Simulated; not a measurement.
Molecular dynamics of BSi2H6O (charge +1) (part 4 of 4)

The same run, continued: BSi2H6O, charge +1, SMILES [SiH2+]BO[SiH3]; RKS revPBE/6-31G. It belongs to a series of runs on one base structure; here: dynamics from the start.

Geometry of the input (Å):
```
Si -1.4105  1.4994  0.1783
B  0.5840  1.4414  0.0155
O  0.1281  0.1151  -0.0047
Si 0.7670  -1.6433  -0.1319
H  -2.2855  1.3245  -1.0336
H  -2.0860  1.2148  1.4928
H  1.6782  1.9002  -0.0545
H  -0.0174  -2.1872  -1.2893
H  0.4070  -2.2203  1.2057
H  2.2352  -1.4445  -0.3782
```

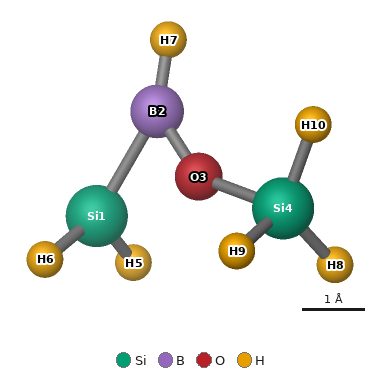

Fig. 1: The geometry at step 352 of the log (ball-and-stick view, seen at a tilt; atoms are numbered from 1 in the order of the input).

**Trajectory as extended XYZ, continued**
```
10
Properties=species:S:1:pos:R:3:forces:R:3 step=205 time_fs=102.5 energy=-18561.75639 temperature=114.6
Si   -1.4613    1.3566    0.2065   -0.1413  -0.2003  -0.0129
B     0.5194    1.5354   -0.0320    0.3666  -0.5504  -0.2100
O     0.2242    0.1590    0.0053   -0.5820   0.0274   0.0278
Si    0.6851   -1.6617   -0.2242   -0.0484   0.5574   0.4362
H    -2.3751    1.0025   -0.9752    0.2768   0.1462   0.3723
H    -1.9986    1.0113    1.5862    0.0078   0.0816  -0.2567
H     1.5920    2.0123   -0.2209   -0.0839   0.2883   0.0828
H    -0.0262   -1.8893   -1.5229    0.2179  -0.1659  -0.1492
H    -0.0552   -2.2724    0.9460    0.2203   0.0030  -0.1298
H     2.1947   -1.5969   -0.1248   -0.2338  -0.1873  -0.1607
10
Properties=species:S:1:pos:R:3:forces:R:3 step=216 time_fs=108.0 energy=-18561.77491 temperature=101.9
Si   -1.4740    1.3475    0.1983    0.6978   0.1161   0.1456
B     0.5062    1.5237   -0.0300    0.0447  -0.7582  -0.0804
O     0.2387    0.1383   -0.0105   -0.6839   0.5165   0.0512
Si    0.6844   -1.6574   -0.2199    0.2313   0.3661   0.0985
H    -2.3345    0.9360   -0.9319   -0.3218  -0.0595  -0.3203
H    -1.9754    1.0921    1.5765   -0.2286  -0.1030   0.2212
H     1.5573    2.0422   -0.1208    0.2355   0.3559  -0.0431
H     0.0559   -1.9374   -1.5469    0.0308  -0.1290  -0.1087
H    -0.0349   -2.2380    0.9530    0.0084  -0.1635   0.0782
H     2.1842   -1.6202   -0.1512   -0.0143  -0.1414  -0.0422
10
Properties=species:S:1:pos:R:3:forces:R:3 step=227 time_fs=113.5 energy=-18561.77439 temperature=47.6
Si   -1.4766    1.3378    0.1902    0.1258   0.1248   0.1143
B     0.5109    1.5014   -0.0378    0.5520   0.2740   0.1562
O     0.2471    0.1317   -0.0195   -0.5889   0.0434  -0.0298
Si    0.6877   -1.6538   -0.2154    0.8204   0.0059  -0.4556
H    -2.3696    0.9134   -0.9526    0.0304   0.0378   0.1219
H    -1.9959    1.1305    1.6029   -0.0342  -0.1014  -0.2526
H     1.5524    2.1134   -0.0212   -0.3863  -0.2323  -0.1610
H     0.1320   -1.9927   -1.5824   -0.0076   0.0481   0.2336
H    -0.0120   -2.2459    0.9483   -0.1615  -0.1851   0.2298
H     2.2096   -1.6687   -0.1671   -0.3501  -0.0153   0.0433
10
Properties=species:S:1:pos:R:3:forces:R:3 step=239 time_fs=119.5 energy=-18561.77016 temperature=52.4
Si   -1.4771    1.3330    0.1772    0.0288   0.2005  -0.6476
B     0.5221    1.4874   -0.0455   -0.3385   0.2119   0.2553
O     0.2510    0.1248   -0.0253   -0.4317  -0.0850  -0.0891
Si    0.6973   -1.6597   -0.2159    0.3611  -0.2229   0.1659
H    -2.3977    0.9214   -0.9751    0.2913   0.0958   0.2921
H    -2.0547    1.1119    1.5314   -0.1129  -0.1809   0.2925
H     1.4973    2.1535   -0.0122    0.2737  -0.0541  -0.1815
H     0.1916   -2.0041   -1.5872   -0.1271   0.0179   0.0509
H    -0.0521   -2.2476    0.9591    0.1115   0.0114  -0.2196
H     2.1999   -1.6901   -0.1335   -0.0562   0.0054   0.0810
10
Properties=species:S:1:pos:R:3:forces:R:3 step=250 time_fs=125.0 energy=-18561.78660 temperature=66.7
Si   -1.4740    1.3334    0.1651    0.2437   0.2829   0.0747
B     0.5208    1.4870   -0.0530   -0.3344  -0.0263   0.3237
O     0.2438    0.1177   -0.0245   -0.3994   0.0429  -0.1479
Si    0.7069   -1.6694   -0.2124    0.0564  -0.1416   0.3426
H    -2.3863    0.9634   -0.9530   -0.0837  -0.0910  -0.2856
H    -2.0889    1.0847    1.5102    0.0345  -0.1011   0.1426
H     1.5042    2.1385   -0.0175    0.2869  -0.0202  -0.1907
H     0.2083   -2.0207   -1.5719   -0.1486  -0.0033  -0.1621
H    -0.0597   -2.2766    0.9397    0.1084   0.0416  -0.1692
H     2.1904   -1.6944   -0.0967    0.2364   0.0162   0.0719
10
Properties=species:S:1:pos:R:3:forces:R:3 step=261 time_fs=130.5 energy=-18561.79457 temperature=78.2
Si   -1.4709    1.3289    0.1560   -0.0249   0.1418   0.1304
B     0.5101    1.4959   -0.0547    0.4395  -0.1256   0.2757
O     0.2282    0.1135   -0.0264   -0.3705   0.2378  -0.1272
Si    0.7131   -1.6775   -0.2149    0.6019  -0.1009   0.5270
H    -2.3712    1.0151   -1.0017    0.0065  -0.0547  -0.1190
H    -2.1075    1.0608    1.5004    0.1136  -0.0409  -0.0623
H     1.5529    2.0977   -0.0549   -0.3059  -0.2056  -0.1471
H     0.1480   -2.0173   -1.5475    0.0073  -0.0125  -0.2889
H    -0.0658   -2.3095    0.9126    0.1112   0.0772  -0.0593
H     2.2405   -1.7277   -0.0494   -0.5787   0.0834  -0.1294
10
Properties=species:S:1:pos:R:3:forces:R:3 step=273 time_fs=136.5 energy=-18561.76168 temperature=71.7
Si   -1.4650    1.3237    0.1530   -0.1803  -0.0347  -0.6436
B     0.5177    1.5120   -0.0567    0.1530  -0.8610   0.3953
O     0.2028    0.1078   -0.0401   -0.0336   0.8323  -0.0615
Si    0.7305   -1.6831   -0.2239   -0.8578  -0.0631   0.2287
H    -2.3691    1.0504   -1.0600    0.3401   0.0763   0.3781
H    -2.1134    1.0127    1.4659    0.0100  -0.0376   0.1599
H     1.5800    2.0688   -0.0321   -0.2443  -0.1003  -0.1842
H     0.0943   -1.9779   -1.5495    0.2220  -0.0553  -0.1140
H    -0.0314   -2.3378    0.9009    0.0474   0.0966  -0.0356
H     2.1885   -1.7728   -0.0356    0.5435   0.1468  -0.1230
10
Properties=species:S:1:pos:R:3:forces:R:3 step=284 time_fs=142.0 energy=-18561.75540 temperature=77.6
Si   -1.4609    1.3176    0.1476    0.6973   0.2241   0.5094
B     0.5291    1.5047   -0.0494   -0.6052  -1.0103   0.4320
O     0.1804    0.1061   -0.0452    0.2239   0.7088  -0.1104
Si    0.7402   -1.6802   -0.2399   -0.2914  -0.0944   0.6548
H    -2.2679    1.0909   -1.0451   -0.5391  -0.1694  -0.6977
H    -2.1176    0.9909    1.4572    0.0104  -0.0093   0.0510
H     1.5661    2.0608   -0.0255    0.3045   0.0784  -0.1694
H     0.1029   -2.0042   -1.5362    0.1050  -0.0616  -0.4707
H    -0.0218   -2.3620    0.8735    0.1224   0.1513  -0.0196
H     2.2303   -1.7449   -0.0526   -0.0277   0.1824  -0.1794
10
Properties=species:S:1:pos:R:3:forces:R:3 step=295 time_fs=147.5 energy=-18561.79717 temperature=73.1
Si   -1.4535    1.3115    0.1457   -0.3118   0.1044  -0.0640
B     0.5286    1.4890   -0.0217    0.0103  -0.1821   0.1692
O     0.1724    0.1176   -0.0441    0.1625  -0.1901  -0.1180
Si    0.7462   -1.6743   -0.2537    0.1495   0.0560  -0.4125
H    -2.2584    1.1120   -1.1320    0.0667  -0.0092   0.3219
H    -2.1265    0.9510    1.4639    0.1182   0.0577  -0.3054
H     1.5795    2.0444   -0.0723   -0.0031  -0.0743  -0.0440
H     0.1083   -2.0467   -1.5958    0.4132   0.2064   0.3170
H     0.0214   -2.3524    0.8497   -0.1050  -0.0676   0.3321
H     2.2688   -1.6587   -0.0904   -0.5005   0.0987  -0.1962
10
Properties=species:S:1:pos:R:3:forces:R:3 step=307 time_fs=153.5 energy=-18561.80440 temperature=112.1
Si   -1.4480    1.3006    0.1492   -0.4074   0.2672  -0.4509
B     0.5105    1.4718    0.0105    0.5366   0.4662  -0.0749
O     0.1830    0.1246   -0.0539   -0.2625  -1.1160  -0.0691
Si    0.7512   -1.6709   -0.2785    0.0099   0.2834   1.0141
H    -2.2433    1.1060   -1.1255    0.0324   0.0085   0.1924
H    -2.1229    0.9124    1.4121   -0.1626  -0.1105   0.2967
H     1.5606    2.0003   -0.0948    0.1746   0.1580   0.0623
H     0.1733   -2.0143   -1.5772   -0.2033  -0.1286  -0.6768
H     0.0801   -2.3623    0.8923    0.0901   0.1583  -0.1947
H     2.2323   -1.5692   -0.1503    0.1921   0.0135  -0.0991
10
Properties=species:S:1:pos:R:3:forces:R:3 step=318 time_fs=159.0 energy=-18561.79021 temperature=100.0
Si   -1.4423    1.2983    0.1567   -0.4656   0.1415   0.1848
B     0.5051    1.4727    0.0345    1.1703   0.4987  -0.1001
O     0.1921    0.1242   -0.0647   -0.4896  -1.1368  -0.1289
Si    0.7536   -1.6686   -0.2943    0.5250   0.3218  -0.5074
H    -2.2437    1.1395   -1.0839   -0.1967  -0.0242  -0.2845
H    -2.1195    0.8226    1.4004   -0.0561   0.0061   0.1714
H     1.5841    1.9734   -0.0530   -0.1555   0.1363   0.0977
H     0.1988   -2.0635   -1.6645    0.1511   0.2069   0.4422
H     0.1530   -2.3628    0.8678   -0.2706  -0.1067   0.2546
H     2.2572   -1.5238   -0.1805   -0.2121  -0.0436  -0.1298
10
Properties=species:S:1:pos:R:3:forces:R:3 step=330 time_fs=165.0 energy=-18561.80667 temperature=82.5
Si   -1.4412    1.2970    0.1662   -0.4739  -0.0924  -0.0999
B     0.5259    1.4806    0.0473    0.3894  -0.3878   0.0254
O     0.2021    0.1123   -0.0802   -0.4889  -0.1080  -0.1552
Si    0.7617   -1.6609   -0.3096    0.7427   0.3088   0.2256
H    -2.2289    1.2297   -1.1368    0.0713  -0.0335   0.3156
H    -2.1098    0.7241    1.4030    0.0523   0.1952  -0.1952
H     1.5944    1.9801   -0.0063    0.1277   0.2318   0.0421
H     0.2274   -2.0962   -1.6280   -0.1334   0.0582  -0.2130
H     0.1761   -2.3551    0.8706   -0.1659  -0.0481   0.1482
H     2.2563   -1.4654   -0.2201   -0.1213  -0.1242  -0.0935
10
Properties=species:S:1:pos:R:3:forces:R:3 step=341 time_fs=170.5 energy=-18561.79874 temperature=106.8
Si   -1.4396    1.2946    0.1737    0.3883   0.1266   0.0852
B     0.5570    1.4616    0.0554    0.1033  -0.2285   0.1028
O     0.2098    0.0978   -0.0968   -0.5260   0.4291  -0.1006
Si    0.7618   -1.6555   -0.3150    0.2077  -0.1022   0.2925
H    -2.1615    1.2773   -1.1356   -0.2609  -0.1092  -0.0580
H    -2.1150    0.7350    1.3997   -0.0429   0.0762  -0.0969
H     1.6194    2.0110    0.0277   -0.1573  -0.1036   0.0201
H     0.1925   -2.1215   -1.6242    0.0329   0.1155  -0.0228
H     0.1392   -2.3256    0.8877    0.0919   0.0529  -0.1351
H     2.2323   -1.3981   -0.2305    0.1630  -0.2569  -0.0873
10
Properties=species:S:1:pos:R:3:forces:R:3 step=352 time_fs=176.0 energy=-18561.77003 temperature=65.9
Si   -1.4338    1.2988    0.1834    0.4971   0.1171   0.0813
B     0.5755    1.4366    0.0509   -0.2390   0.0658   0.2044
O     0.2076    0.0915   -0.1131   -0.3966   0.4742  -0.0226
Si    0.7732   -1.6468   -0.3198    0.0987  -0.0746  -0.4475
H    -2.1033    1.2522   -1.1500   -0.3712  -0.0888  -0.0688
H    -2.1276    0.7386    1.4050   -0.0127   0.0847  -0.1707
H     1.6133    2.0217    0.0420    0.0113  -0.1622  -0.0165
H     0.1698   -2.0883   -1.6497    0.2639   0.1347   0.3298
H     0.1428   -2.2731    0.8687   -0.0657  -0.2442   0.2262
H     2.2372   -1.3678   -0.2249    0.2142  -0.3067  -0.1157
10
Properties=species:S:1:pos:R:3:forces:R:3 step=364 time_fs=182.0 energy=-18561.78830 temperature=85.4
Si   -1.4211    1.3078    0.1929   -0.1878   0.0799  -0.9316
B     0.5703    1.4262    0.0711    0.1122   0.2896   0.0715
O     0.2006    0.0970   -0.1231   -0.1941   0.1481   0.1026
Si    0.7802   -1.6394   -0.3231    0.6111   0.0092   0.9455
H    -2.1548    1.1880   -1.1483    0.0761   0.1095   0.4414
H    -2.1401    0.7079    1.3419   -0.1778  -0.0681   0.3801
H     1.6141    1.9948    0.0553    0.0324  -0.0787   0.0333
H     0.2209   -1.9959   -1.6216   -0.2666  -0.2968  -0.6903
H     0.1621   -2.2838    0.8986    0.0623  -0.0198  -0.2456
H     2.2705   -1.4364   -0.2231   -0.0678  -0.1728  -0.1068
10
Properties=species:S:1:pos:R:3:forces:R:3 step=375 time_fs=187.5 energy=-18561.76969 temperature=116.6
Si   -1.4175    1.3140    0.2004   -0.2595  -0.2887   0.7391
B     0.5707    1.4323    0.0874    0.0358   0.0464  -0.0840
O     0.1942    0.1082   -0.1382    0.0191   0.0597   0.2532
Si    0.7959   -1.6271   -0.3126   -0.0089  -0.4915  -0.4851
H    -2.1922    1.1323   -1.0262   -0.4142   0.1268  -0.7726
H    -2.1783    0.6683    1.3547    0.3092   0.2960  -0.0399
H     1.6318    1.9460    0.0686    0.1922   0.1636   0.0869
H     0.2416   -1.9709   -1.6984    0.1303  -0.0218   0.5318
H     0.1727   -2.2866    0.8974    0.0115   0.0316  -0.2399
H     2.2955   -1.5419   -0.2557   -0.0156   0.0779   0.0106
10
Properties=species:S:1:pos:R:3:forces:R:3 step=386 time_fs=193.0 energy=-18561.74621 temperature=117.8
Si   -1.4173    1.3193    0.2090   -1.1921  -0.4966  -0.0590
B     0.5702    1.4365    0.1003    0.5939   0.1939  -0.1638
O     0.1879    0.1154   -0.1546    0.1300  -0.1005   0.3869
Si    0.8194   -1.6168   -0.3017    0.4833  -0.5454  -0.9714
H    -2.3020    1.1512   -1.0392    0.3969   0.2664   0.3061
H    -2.1607    0.6681    1.3968    0.4394   0.3900  -0.2680
H     1.6696    1.9204    0.1042   -0.3463   0.0067   0.0931
H     0.2834   -1.9732   -1.6798    0.0327   0.0073   0.3559
H     0.2009   -2.3444    0.8402   -0.1604   0.0191   0.1956
H     2.3446   -1.6069   -0.2900   -0.3773   0.2591   0.1247
10
Properties=species:S:1:pos:R:3:forces:R:3 step=398 time_fs=199.0 energy=-18561.75965 temperature=114.2
Si   -1.4278    1.3194    0.2138    0.3818   0.1359  -0.1966
B     0.5812    1.4359    0.1173   -0.1703  -0.1780  -0.2266
O     0.1798    0.1142   -0.1611    0.1435   0.0949   0.4834
Si    0.8454   -1.6079   -0.2898   -0.0121  -0.3232  -0.3477
H    -2.3040    1.1874   -0.9791   -0.1151   0.1252  -0.3391
H    -2.0555    0.7509    1.4217   -0.1983  -0.1304   0.5371
H     1.6800    1.8798    0.1654   -0.0002   0.1785   0.0655
H     0.2959   -2.0025   -1.5910   -0.2356  -0.1659  -0.5883
H     0.2410   -2.3762    0.8149   -0.2318  -0.0285   0.4993
H     2.3219   -1.5634   -0.2761    0.4380   0.2915   0.1130
10
Properties=species:S:1:pos:R:3:forces:R:3 step=409 time_fs=204.5 energy=-18561.75688 temperature=174.5
Si   -1.4310    1.3172    0.2140    0.3720   0.0172   1.0386
B     0.5976    1.4321    0.1368   -0.4083   0.1740  -0.1897
O     0.1660    0.1278   -0.1518    0.2129  -0.4843   0.4086
Si    0.8648   -1.6077   -0.2752   -0.8720  -0.7443  -0.7623
H    -2.2752    1.1834   -0.9923   -0.2855   0.0319  -0.3484
H    -2.0351    0.8233    1.5561    0.1796   0.1923  -0.6755
H     1.6978    1.8761    0.2219   -0.0446   0.0703   0.0249
H     0.2482   -2.0735   -1.6131    0.3562   0.2451   0.5453
H     0.2411   -2.3954    0.8752    0.2565   0.4086  -0.1474
H     2.3387   -1.4119   -0.2911    0.2332   0.0891   0.1060
10
Properties=species:S:1:pos:R:3:forces:R:3 step=420 time_fs=210.0 energy=-18561.75307 temperature=152.0
Si   -1.4230    1.3107    0.2234    0.3100   0.3767  -0.1623
B     0.6150    1.4304    0.1533   -0.4400   0.4991  -0.1106
O     0.1548    0.1343   -0.1363    0.3861  -0.6919   0.3412
Si    0.8685   -1.6092   -0.2540    0.5881   0.2116  -0.3636
H    -2.2459    1.1817   -1.0537    0.0833   0.0728   0.3979
H    -2.0066    0.8955    1.5579   -0.1181  -0.0880  -0.2423
H     1.7090    1.9179    0.2667   -0.2848  -0.2327  -0.0646
H     0.2784   -2.1246   -1.5321    0.1138   0.0781  -0.1225
H     0.2743   -2.3322    0.9060    0.0399   0.0407   0.3099
H     2.3778   -1.2801   -0.2354   -0.6784  -0.2664   0.0169
10
Properties=species:S:1:pos:R:3:forces:R:3 step=432 time_fs=216.0 energy=-18561.74270 temperature=105.6
Si   -1.4094    1.3011    0.2353    0.7574   0.7731  -0.8297
B     0.5993    1.4375    0.1629   -0.8538   0.2442  -0.0700
O     0.1540    0.1285   -0.1227    0.4328  -0.5123   0.2129
Si    0.8725   -1.6145   -0.2357   -0.3469   0.1178   0.1594
H    -2.1956    1.2333   -1.0314   -0.2282  -0.0022  -0.0310
H    -1.9887    0.9015    1.5012   -0.6078  -0.4342   0.8298
H     1.6397    1.9740    0.2978    0.3508  -0.1125  -0.0649
H     0.3387   -2.1526   -1.5254    0.0284   0.0127  -0.0624
H     0.3364   -2.2535    1.0097   -0.0971  -0.0575  -0.0126
H     2.2980   -1.2605   -0.1253    0.5645  -0.0291  -0.1315
10
Properties=species:S:1:pos:R:3:forces:R:3 step=443 time_fs=221.5 energy=-18561.74925 temperature=108.4
Si   -1.3995    1.2980    0.2395   -0.5481   0.0930   0.7090
B     0.5757    1.4485    0.1639    0.2513   0.2979   0.0598
O     0.1532    0.1177   -0.1142    0.4601  -0.0467   0.0996
Si    0.8730   -1.6216   -0.2133    0.4050   0.2796   0.3524
H    -2.2490    1.2489   -0.9811   -0.1805   0.0090  -0.2022
H    -2.0482    0.7941    1.5414    0.1716   0.1616  -0.4951
H     1.6322    2.0228    0.3138   -0.3613  -0.5072  -0.1878
H     0.3736   -2.1709   -1.5322    0.1006   0.0750   0.2496
H     0.3488   -2.2012    1.0821   -0.1010  -0.0980  -0.2973
H     2.3326   -1.2310   -0.0455   -0.1977  -0.2640  -0.2881
10
Properties=species:S:1:pos:R:3:forces:R:3 step=455 time_fs=227.5 energy=-18561.76492 temperature=98.1
Si   -1.4010    1.3035    0.2434   -1.3712  -0.1113  -0.3456
B     0.5506    1.4526    0.1690    0.0355  -0.4371  -0.1767
O     0.1603    0.1082   -0.1248    0.2200   0.3365   0.2289
Si    0.8758   -1.6230   -0.1929    0.1367   0.0452   0.6530
H    -2.3433    1.2585   -0.9747    0.4587   0.1085   0.3686
H    -2.0677    0.7163    1.4647    0.0789   0.1101   0.0206
H     1.5932    1.9837    0.2922    0.3254   0.0134  -0.0344
H     0.4102   -2.1741   -1.5009   -0.0760  -0.0501  -0.0347
H     0.3438   -2.2422    1.1053    0.0307   0.1275  -0.5444
H     2.3198   -1.2499   -0.0674    0.1614  -0.1428  -0.1353
10
Properties=species:S:1:pos:R:3:forces:R:3 step=466 time_fs=233.0 energy=-18561.71905 temperature=111.6
Si   -1.4159    1.3135    0.2399   -0.2320   0.1662  -0.0796
B     0.5345    1.4544    0.1704    1.2094  -0.0170  -0.1352
O     0.1619    0.1199   -0.1280   -0.0066  -0.1970   0.2414
Si    0.8773   -1.6238   -0.1669    0.4391   0.0740  -0.6225
H    -2.3340    1.2422   -0.8954   -0.3030   0.1547  -0.8154
H    -2.0705    0.6922    1.3819   -0.2926  -0.2446   0.9514
H     1.6444    1.9294    0.2707   -0.5522  -0.1215  -0.0353
H     0.4687   -2.2260   -1.4975   -0.0735   0.2205   0.2467
H     0.3225   -2.3097    1.0329   -0.1785   0.0348   0.1901
H     2.3400   -1.2826   -0.0973   -0.0101  -0.0702   0.0583
10
Properties=species:S:1:pos:R:3:forces:R:3 step=477 time_fs=238.5 energy=-18561.71732 temperature=118.1
Si   -1.4335    1.3293    0.2346   -1.1546  -0.6260   0.7704
B     0.5413    1.4605    0.1619   -0.3823  -0.4061  -0.2441
O     0.1491    0.1421   -0.1279    0.1469  -0.7539   0.1418
Si    0.8843   -1.6217   -0.1544    0.5177   0.4496  -0.1933
H    -2.3748    1.2246   -0.9433    0.1923   0.1722  -0.0407
H    -2.0814    0.6332    1.4847    0.4084   0.5940  -0.6291
H     1.6086    1.8948    0.2410    0.7821   0.5141   0.1104
H     0.4808   -2.2384   -1.4417   -0.2187   0.0478  -0.3224
H     0.2785   -2.3064    1.0201   -0.0883   0.0805   0.2760
H     2.3598   -1.2874   -0.1046   -0.2035  -0.0723   0.1311
10
Properties=species:S:1:pos:R:3:forces:R:3 step=489 time_fs=244.5 energy=-18561.73507 temperature=142.2
Si   -1.4621    1.3446    0.2462   -0.3503  -0.0741  -0.8596
B     0.5433    1.4775    0.1491    0.5724   0.1490  -0.0027
O     0.1396    0.1582   -0.1345    0.4860  -0.5484   0.1782
Si    0.8932   -1.6146   -0.1514   -0.7550  -0.0527   0.5737
H    -2.3858    1.2250   -0.9898    0.4383   0.1947   0.4913
H    -2.0292    0.6779    1.4443   -0.2347  -0.0096   0.4062
H     1.6549    1.9715    0.2727   -0.7409  -0.2634  -0.1163
H     0.4086   -2.2285   -1.4228   -0.0476   0.0876  -0.1855
H     0.2207   -2.2743    1.0851    0.4244   0.4616  -0.5618
H     2.3525   -1.3298   -0.0819    0.2073   0.0553   0.0766
10
Properties=species:S:1:pos:R:3:forces:R:3 step=500 time_fs=250.0 energy=-18561.75515 temperature=88.0
Si   -1.4840    1.3511    0.2648    0.9478   0.1013   0.0933
B     0.5454    1.4904    0.1401   -1.2570  -0.5204  -0.0852
O     0.1414    0.1681   -0.1339    0.4881  -0.3044   0.2185
Si    0.8971   -1.6042   -0.1456   -0.5033   0.4673  -0.7663
H    -2.3179    1.2444   -0.9443   -0.3976   0.0271  -0.4326
H    -2.0251    0.7324    1.5036   -0.2647  -0.0452   0.2761
H     1.5833    1.9985    0.2616    0.6685   0.2928   0.0018
H     0.3239   -2.2168   -1.4151    0.3078   0.2315   0.1978
H     0.2499   -2.1640    1.0473   -0.1794  -0.2283   0.5856
H     2.3535   -1.3106   -0.0314    0.1898  -0.0217  -0.0891
```

**Key numbers**

| quantity | value |
| --- | --- |
| outcome | finished |
| mean temperature over the second half | 100 K |
| trajectory | 500 steps, 250 fs |
| ensemble | nvt_langevin |
| temperature in the input | 100.0 K |
| time step | 0.5 fs |
| potential energy (last step) | −18561.7552 eV |
| mean-field energy (last step) | −18561.7552 eV |
| largest force (length of the vector) (last step) | 1.363 eV/Å |
| wall time | 12 min |
| peak memory | 0.09 GiB |

So short a trajectory is not equilibrated. The logged temperature at the start can lie below the typed one, since it is counted over all degrees of freedom.

Hardware used: one thread of Arm Neoverse V2. The host was shared with other jobs. The program was a development build.
